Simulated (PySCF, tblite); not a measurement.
# C6H12AlP: geometry, infrared bands and NMR shifts

What infrared bands and NMR shifts should C6H12AlP (`C#C[P@+](C)([AlH3-])C1CC1`) show?

Programs: tblite 0.8.0 and PySCF 2.14.0, with density-fitted response routines of our own. Each step states its level of theory. These are calculated values for one molecule in the gas phase, unless marked as measured. Atoms count from 0, in the outputs and in this text.

### Step 1. Starting geometry

20 atoms, charge 0, multiplicity 1; geometry from: force field or distance geometry start.

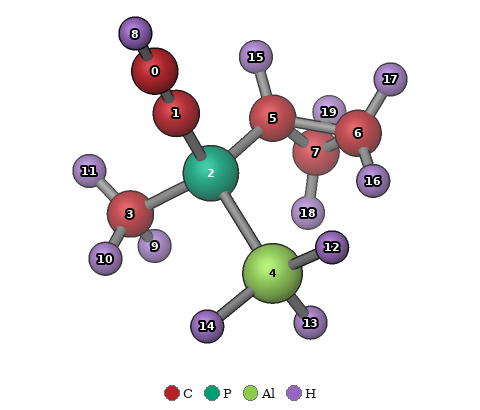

The starting geometry (carbon red, phosphorus teal, aluminium green, hydrogen purple), atoms numbered.

### Step 2. Relaxing the molecule with GFN2-xTB

The job: settings as JSON, then the geometry in Å.

```
{"job": {"kind": "relax", "xc": "GFN2-xTB", "basis": "xTB"}, "charge": 0, "multiplicity": 1}
C     -0.730700     3.146900     1.061000
C     -0.628400     2.055600     0.554800
P     -0.416700     0.451400    -0.159200
C     -1.262700     0.395900    -1.777700
Al    -1.507800    -1.049300     1.197100
C      1.339900     0.117400    -0.277400
C      1.916700    -0.883000     0.723500
C      1.873700    -1.187000    -0.749900
H     -0.827900     4.121700     1.512800
H     -1.020700    -0.581100    -2.225000
H     -2.369900     0.348200    -1.541000
H     -1.005700     1.245900    -2.394700
H     -1.128400    -0.898200     2.726000
H     -1.183000    -2.515900     0.610100
H     -3.076500    -0.819500     0.947900
H      1.951300     1.039000    -0.449800
H      1.159500    -1.367700     1.389000
H      2.845200    -0.494700     1.188900
H      1.189100    -1.980200    -1.112700
H      2.877600    -1.134600    -1.226700
```

Run with:

```bash
OMP_NUM_THREADS=1 python probes_run.py task.json out
```

This one command runs all jobs of the session in turn.

The program printed:

```text
step      E/eV     max force
  0    -610.59886    3.017
  1    -610.86300    2.263
  2    -611.06063    4.371
  3    -611.13745    4.283
  4    -611.25556    1.058
  5    -611.29300    0.478
  6    -611.31997    0.600
  7    -611.33191    0.330
  8    -611.34282    0.247
  9    -611.35215    0.379
 10    -611.35937    0.321
 11    -611.36453    0.165
 12    -611.36929    0.159
 13    -611.37427    0.245
 14    -611.37868    0.225
 15    -611.38189    0.143
 16    -611.38453    0.134
 17    -611.38742    0.178
 18    -611.39118    0.193
 19    -611.39604    0.234
 20    -611.40154    0.216
 21    -611.40672    0.202
 22    -611.41117    0.163
 23    -611.41482    0.151
 24    -611.41746    0.129
 25    -611.41969    0.125
 26    -611.42243    0.150
 27    -611.42605    0.165
 28    -611.42960    0.141
 29    -611.43175    0.094
 30    -611.43277    0.083
 31    -611.43363    0.090
 32    -611.43480    0.129
 33    -611.43614    0.137
 34    -611.43731    0.087
 35    -611.43810    0.061
 36    -611.43864    0.047
 37    -611.43912    0.069
 38    -611.43957    0.060
 39    -611.43993    0.061
 40    -611.44020    0.038
 41    -611.44045    0.041
 42    -611.44078    0.060
 43    -611.44126    0.090
 44    -611.44189    0.096
 45    -611.44251    0.074
 46    -611.44297    0.053
 47    -611.44331    0.055
 48    -611.44366    0.057
 49    -611.44416    0.061
 50    -611.44485    0.087
 51    -611.44559    0.086
 52    -611.44618    0.066
 53    -611.44657    0.045
 54    -611.44686    0.042
 55    -611.44713    0.049
 56    -611.44739    0.044
 57    -611.44763    0.042
 58    -611.44793    0.046
 59    -611.44835    0.053
 60    -611.44889    0.048
 61    -611.44941    0.055
 62    -611.44977    0.041
 63    -611.44999    0.036
 64    -611.45021    0.041
 65    -611.45052    0.047
 66    -611.45091    0.041
 67    -611.45126    0.040
 68    -611.45147    0.023
 69    -611.45156    0.023
 70    -611.45164    0.020
 71    -611.45174    0.030
 72    -611.45185    0.034
 73    -611.45197    0.026
 74    -611.45209    0.028
 75    -611.45220    0.024
 76    -611.45233    0.033
 77    -611.45246    0.034
 78    -611.45255    0.027
 79    -611.45260    0.016
 80    -611.45263    0.013
 81    -611.45267    0.017
 82    -611.45272    0.024
 83    -611.45279    0.022
 84    -611.45284    0.016
 85    -611.45288    0.017
 86    -611.45292    0.023
 87    -611.45300    0.028
 88    -611.45315    0.031
 89    -611.45338    0.048
 90    -611.45370    0.054
 91    -611.45402    0.042
 92    -611.45433    0.046
 93    -611.45463    0.043
 94    -611.45493    0.046
 95    -611.45515    0.036
 96    -611.45527    0.021
 97    -611.45533    0.015
 98    -611.45538    0.021
 99    -611.45544    0.022
100    -611.45553    0.021
101    -611.45559    0.019
102    -611.45563    0.012
103    -611.45565    0.012
104    -611.45568    0.012
105    -611.45571    0.016
106    -611.45576    0.016
107    -611.45583    0.027
108    -611.45592    0.065
109    -611.45604    0.037
110    -611.45623    0.043
111    -611.45655    0.044
112    -611.45677    0.040
113    -611.45700    0.035
114    -611.45713    0.021
115    -611.45724    0.023
116    -611.45739    0.031
117    -611.45762    0.046
118    -611.45789    0.044
119    -611.45811    0.025
120    -611.45825    0.027
121    -611.45838    0.032
122    -611.45851    0.034
123    -611.45869    0.019
124    -611.45876    0.020
125    -611.45886    0.028
126    -611.45897    0.037
127    -611.45916    0.038
128    -611.45932    0.026
129    -611.45942    0.016
130    -611.45946    0.014
131    -611.45950    0.016
132    -611.45955    0.017
133    -611.45960    0.019
134    -611.45964    0.015
135    -611.45968    0.014
136    -611.45972    0.015
137    -611.45977    0.013
138    -611.45982    0.015
139    -611.45988    0.017
140    -611.45995    0.020
141    -611.46005    0.023
142    -611.46016    0.022
143    -611.46027    0.021
144    -611.46039    0.023
145    -611.46052    0.027
146    -611.46065    0.030
147    -611.46075    0.020
148    -611.46080    0.015
149    -611.46084    0.016
150    -611.46089    0.020
151    -611.46096    0.024
152    -611.46105    0.023
153    -611.46115    0.025
154    -611.46125    0.026
155    -611.46133    0.022
156    -611.46140    0.022
157    -611.46146    0.025
158    -611.46153    0.023
159    -611.46160    0.018
160    -611.46166    0.022
161    -611.46169    0.011
162    -611.46171    0.010
```

The steps of the relaxation: (not every step is listed)

```
step  energy from step 0 (eV)  largest force (eV/Å)
   0                   0.0000                3.0168
   1                  -0.2641                2.2635
   2                  -0.4618                4.3712
   3                  -0.5386                4.2825
   4                  -0.6567                1.0581
   5                  -0.6941                0.4779
   6                  -0.7211                0.5996
   7                  -0.7331                0.3301
   8                  -0.7440                0.2465
  22                  -0.8123                0.1631
  36                  -0.8398                0.0474
  50                  -0.8460                0.0870
  64                  -0.8514                0.0406
  78                  -0.8537                0.0266
  92                  -0.8555                0.0465
 106                  -0.8569                0.0161
 120                  -0.8594                0.0267
 134                  -0.8608                0.0146
 148                  -0.8619                0.0154
 157                  -0.8626                0.0252
 158                  -0.8627                0.0227
 159                  -0.8627                0.0184
 160                  -0.8628                0.0219
 161                  -0.8628                0.0112
 162                  -0.8629                0.0100
```

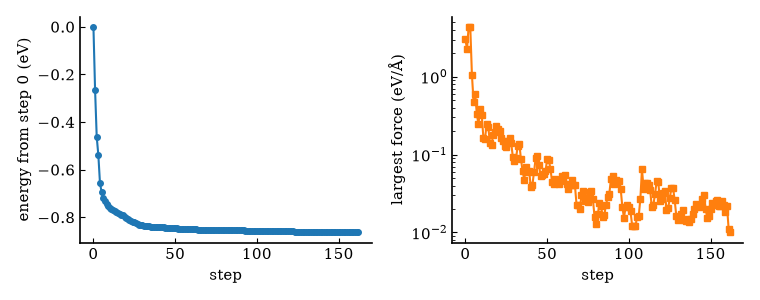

Energy and largest force along the relaxation.

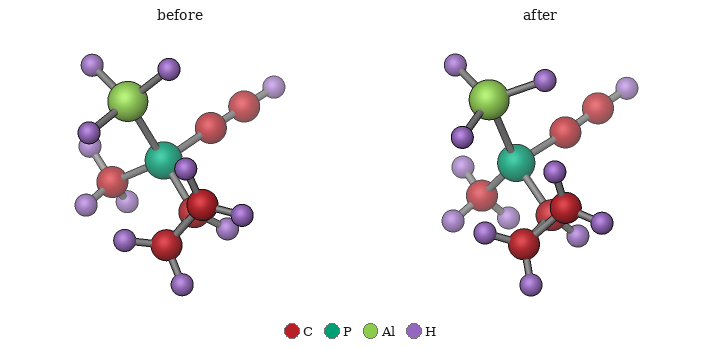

The geometry before (left) and after (right).

Distances of close pairs at the start and the end, largest changes first:

```
   bond  before (Å)  after (Å)  change (Å)
 P2–Al4       2.298      2.489      +0.190
 C3–H10       1.133      1.089      -0.044
Al4–H13       1.613      1.573      -0.039
Al4–H14       1.605      1.568      -0.036
 C6–H16       1.119      1.085      -0.034
 C5–H15       1.119      1.086      -0.034
 C7–H19       1.113      1.080      -0.032
 C6–H17       1.109      1.080      -0.029
```

The next job starts from the end point, and lists it.

### Step 3. Harmonic vibrations with GFN2-xTB

The job: settings as JSON, then the geometry in Å.

```
{"job": {"kind": "ir", "xc": "GFN2-xTB", "basis": "xTB"}, "charge": 0, "multiplicity": 1}
C     -0.874359     2.912572     1.086033
C     -0.731286     1.861754     0.518458
P     -0.606613     0.268026    -0.209319
C     -1.077127     0.654703    -1.947571
Al    -1.515324    -1.306846     1.489913
C      1.197269     0.090318    -0.330441
C      1.845008    -0.767459     0.719867
C      1.703609    -1.285372    -0.669120
H     -0.978995     3.843858     1.563693
H     -0.908313    -0.228582    -2.561843
H     -2.134985     0.910571    -1.978342
H     -0.487007     1.487067    -2.327529
H     -0.853720    -0.592081     2.728880
H     -0.868109    -2.643111     0.969094
H     -3.037614    -1.036465     1.226340
H      1.741100     0.950475    -0.708753
H      1.196699    -1.190419     1.479775
H      2.825930    -0.489396     1.075405
H      0.972635    -2.064475    -0.840340
H      2.586053    -1.364458    -1.287234
```

The program printed:

```text
mode    cm-1     km/mol
  1      38.6      0.33
  2      59.2      0.22
  3      81.7      0.19
  4     104.9      0.18
  5     132.4      0.27
  6     154.9      0.15
  7     160.8      0.18
  8     178.8      0.19
  9     236.4      2.42
 10     261.7      0.64
 11     296.6      0.68
 12     351.7      3.90
 13     367.2      8.16
 14     381.6      2.64
 15     409.6      4.74
 16     647.2     19.03
 17     665.6     18.54
 18     684.9     21.34
 19     693.7     19.28
 20     731.1    758.24
 21     748.4    108.31
 22     753.7    282.33
 23     765.1    366.92
 24     802.5      9.36
 25     826.6     13.48
 26     867.3     47.46
 27     873.9     17.33
 28     959.9      0.31
 29     988.1     23.76
 30    1023.8     13.55
 31    1061.3      0.43
 32    1067.8      1.44
 33    1077.1      1.81
 34    1143.5      0.61
 35    1201.2      5.53
 36    1307.0      1.94
 37    1323.2      3.34
 38    1417.5      2.67
 39    1426.2      4.35
 40    1433.2      5.99
 41    1467.3      1.96
 42    1641.6    215.19
 43    1649.2    302.09
 44    1680.8    348.78
 45    2195.4     10.11
 46    2996.1      9.05
 47    2999.1      3.96
 48    3007.5      6.80
 49    3011.0      7.03
 50    3023.7     12.41
 51    3060.1      6.38
 52    3083.1     15.23
 53    3095.9     44.31
 54    3361.4      7.07
```

The strongest bands and the atoms that carry them (share of the mass-weighted mode):

```
cm⁻¹  km/mol                         atoms
 731   758.2  H13 35 %, H12 30 %, H14 23 %
 748   108.3    C3 32 %, P2 30 %, H13 13 %
 754   282.3            H14 38 %, H13 31 %
 765   366.9  H12 61 %, H13 16 %, H14 15 %
 867    47.5    H10 35 %, H9 22 %, C3 16 %
1642   215.2                      H12 95 %
1649   302.1                      H13 94 %
1681   348.8                      H14 95 %
```

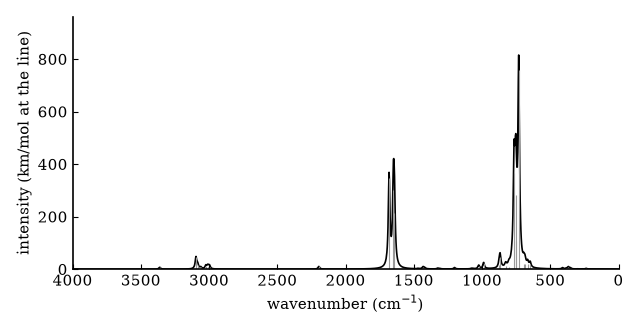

The infrared spectrum from these modes, unscaled. Lines are broadened to a width of 14 cm⁻¹ (Lorentzian).

### Step 4. Shielding tensors: PBE0/pcSseg-1

Same as in step 3 but for these lines:

```diff
@@ -1,2 +1,2 @@
-{"job": {"kind": "ir", "xc": "GFN2-xTB", "basis": "xTB"}, "charge": 0, "multiplicity": 1}
+{"job": {"kind": "nmr", "xc": "PBE0", "basis": "pcSseg-1"}, "charge": 0, "multiplicity": 1}
 C     -0.874359     2.912572     1.086033
```

With the program's defaults for keys left out, this is: GIAO PBE0/pcSseg-1 NMR shielding, non-relativistic, gas phase.

The program printed:

```text
coarse grid: 17208 points
cycle   1  E = -818.8347836804  dE =  8.587e-01  |g| = 4.566e-01  |ddm| = 4.084e+00
cycle   2  E = -818.8425999205  dE = -7.816e-03  |g| = 4.402e-01  |ddm| = 9.633e-01
cycle   3  E = -818.8904858316  dE = -4.789e-02  |g| = 4.796e-02  |ddm| = 4.409e-01
cycle   4  E = -818.8910739202  dE = -5.881e-04  |g| = 1.495e-02  |ddm| = 7.619e-02
cycle   5  E = -818.8911248034  dE = -5.088e-05  |g| = 6.154e-03  |ddm| = 2.243e-02
cycle   6  E = -818.8911323426  dE = -7.539e-06  |g| = 3.276e-03  |ddm| = 7.577e-03
cycle   7  E = -818.8911349227  dE = -2.580e-06  |g| = 8.289e-04  |ddm| = 3.239e-03
final grid: 155528 points
cycle   8  E = -818.9411223714  dE = -4.286e-05  |g| = 8.265e-03  |ddm| = 4.307e-02
cycle   9  E = -818.9411146245  dE =  7.747e-06  |g| = 1.004e-02  |ddm| = 1.473e-02
cycle  10  E = -818.9411390307  dE = -2.441e-05  |g| = 1.970e-03  |ddm| = 8.369e-03
cycle  11  E = -818.9411399721  dE = -9.414e-07  |g| = 4.313e-04  |ddm| = 1.714e-03
cycle  12  E = -818.9411400162  dE = -4.417e-08  |g| = 1.286e-04  |ddm| = 5.097e-04
cycle  13  E = -818.9411400206  dE = -4.369e-09  |g| = 3.057e-05  |ddm| = 1.749e-04
cycle  14  E = -818.9411400208  dE = -2.233e-10  |g| = 8.002e-06  |ddm| = 4.130e-05
converged SCF energy = -818.9411400208

GIAO shielding tensors (ppm)
atom      isotropic    diamagn.    paramagn.     s11        s22        s33       span
  0 C       81.883     260.995    -179.112      8.200     13.188    224.261    216.061
  1 C      102.442     270.548    -168.106      0.798      7.970    298.557    297.758
  2 P      369.862     967.900    -598.038    339.141    367.601    402.845     63.704
  3 C      171.289     252.008     -80.718    158.451    167.198    188.219     29.767
  4 Al     449.562     794.362    -344.800    434.446    442.000    472.239     37.793
  5 C      174.785     255.388     -80.603    143.005    160.177    221.175     78.170
  6 C      178.937     253.230     -74.293    148.033    176.837    211.940     63.908
  7 C      181.618     254.702     -73.084    153.470    178.987    212.396     58.927
  8 H       29.093      34.587      -5.494     24.313     24.419     38.548     14.235
  9 H       30.260      30.279      -0.019     25.243     28.361     37.177     11.934
 10 H       30.065      28.877       1.188     25.251     27.218     37.726     12.475
 11 H       29.786      29.989      -0.203     25.706     27.822     35.829     10.123
 12 H       27.716      29.060      -1.344     24.767     27.108     31.273      6.506
 13 H       28.108      28.671      -0.562     24.178     28.319     31.828      7.650
 14 H       27.954      28.242      -0.289     24.606     26.494     32.761      8.156
 15 H       30.639      32.900      -2.261     23.519     28.368     40.031     16.511
 16 H       30.078      31.482      -1.404     22.516     28.493     39.225     16.709
 17 H       30.664      30.576       0.088     24.865     25.748     41.379     16.514
 18 H       31.083      31.989      -0.906     24.768     29.346     39.136     14.369
 19 H       30.905      30.622       0.283     25.117     25.800     41.798     16.680
```

It took 2 min on 1 thread, shared host.

The references, computed at this level on geometries of the same kind, shield at (ppm): 1H TMS 31.72, 13C TMS 186.9, 31P H3PO4 318.4, 27Al AlH4- 490.0. Their shielding less the atom's gives the shift. The references are single molecules in the gas phase. Shifts against hydride references such as AlH4− lie on their own scale. Atoms listed in one row are averaged.

```
        atoms                               environment  σ (ppm)  δ (ppm)
           C0                    terminal alkyne carbon     81.9    105.0
           C1                             alkyne carbon    102.4     84.5
           C3                 methyl carbon bonded to P    171.3     15.6
           C5                three-membered-ring carbon    174.8     12.1
           C6                three-membered-ring carbon    178.9      8.0
           C7                three-membered-ring carbon    181.6      5.3
H12, H13, H14      hydrogen on an aluminium bonded to P    27.93     3.79
           H8      hydrogen on a terminal alkyne carbon    29.09     2.62
 H9, H10, H11   hydrogen on a methyl carbon bonded to P    30.04     1.68
          H16  hydrogen on a three-membered-ring carbon    30.08     1.64
          H15  hydrogen on a three-membered-ring carbon    30.64     1.08
          H17  hydrogen on a three-membered-ring carbon    30.66     1.05
          H19  hydrogen on a three-membered-ring carbon    30.91     0.81
          H18  hydrogen on a three-membered-ring carbon    31.08     0.63
           P2              phosphorus bonded to 3 C, Al    369.9    -51.5
          Al4                aluminium bonded to P, 3 H    449.6     40.4
```

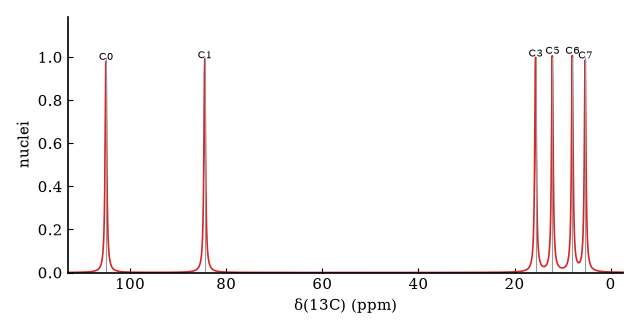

13C lines at the computed shifts, without couplings. Lines are broadened to a width of 0.40 ppm (Lorentzian).

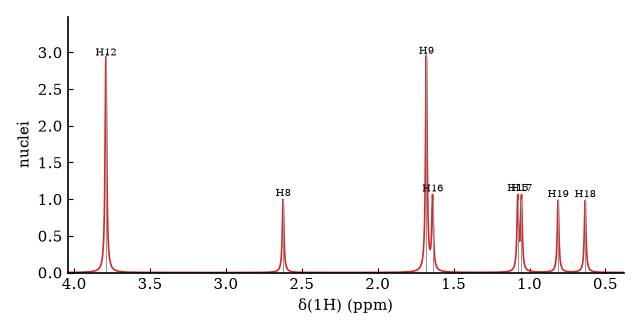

1H lines at the computed shifts, without couplings. Lines are broadened to a width of 0.01 ppm (Lorentzian).

Charges from the same density, by scheme (e):

```
atoms  Mulliken    IAO  Hirshfeld  ESP fit
   C0     -0.34  -0.17      -0.06    -0.32
   C1      0.03  -0.28      -0.10    -0.12
   P2      0.31   0.80       0.33     0.41
   C3     -0.41  -0.61      -0.14    -0.70
  Al4      0.64   0.27       0.25     0.66
   C5     -0.42  -0.34      -0.08    -0.21
   C6     -0.19  -0.27      -0.08    -0.29
   C7     -0.19  -0.29      -0.08    -0.22
```

Mulliken charges:

C0 -0.34; C1 0.03; P2 0.31; C3 -0.41; Al4 0.64; C5 -0.42; C6 -0.19; C7 -0.19; H8 0.06; H9 0.16; H10 0.17; H11 0.16; H12 -0.25; H13 -0.26; H14 -0.25; H15 0.16; H16 0.18; H17 0.14; H18 0.15; H19 0.14

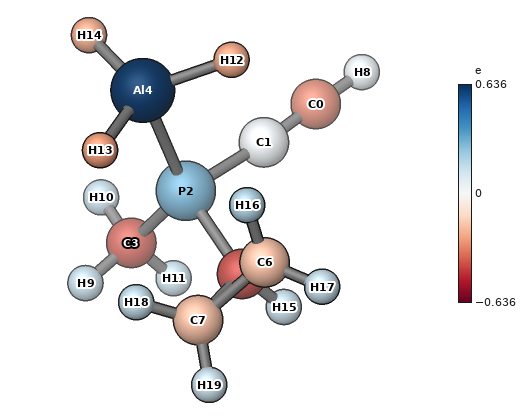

Mulliken charges, as colours on the atoms.

Mayer bond orders: C0–C1 2.58, C1–P2 0.87, P2–C3 1.03, P2–Al4 0.35, P2–C5 0.95, C5–C6 0.94, C6–C7 0.98, C7–C5 0.93.

Ring of atoms C5, C6, C7: NICS(0) -44.5, NICS(1) -9.0, NICS(1)zz -24.8 ppm.

In rings of three or four atoms NICS is ruled by the nearby σ bonds, so it says little on aromaticity.

### Step 5. Summary of results

| quantity | value |
| --- | --- |
| strongest single infrared mode (GFN2-xTB) | 731 cm⁻¹, 758 km/mol |
| zero-point energy (GFN2-xTB) | 91.5 kcal/mol |
| 13C shifts against TMS (PBE0/pcSseg-1) | 105.0, 84.5, 15.6, 12.1, 8.0, 5.3 ppm |
| 1H shifts against TMS (PBE0/pcSseg-1) | 3.79, 2.62, 1.68, 1.64, 1.08, 1.05, 0.81, 0.63 ppm |
| 31P shifts against H3PO4 (PBE0/pcSseg-1) | -51.5 ppm |
| 27Al shifts against AlH4- (PBE0/pcSseg-1) | 40.4 ppm |

**Reading.** The optimisation took 162 steps and gained 0.863 eV; among the bonded pairs, P2–Al4 changed most, from 2.298 to 2.489 Å. All 54 modes are real, so the xTB geometry is a minimum. The strongest single mode, at 731 cm⁻¹, is spread over several atoms, H13, H12, H14 among them. Unscaled tight-binding wavenumbers are off by several per cent, some by more. Its intensities can rank the bands wrongly. At PBE0/pcSseg-1: The widest tensor belongs to C1: span 298 ppm, with a paramagnetic part of -168 ppm.
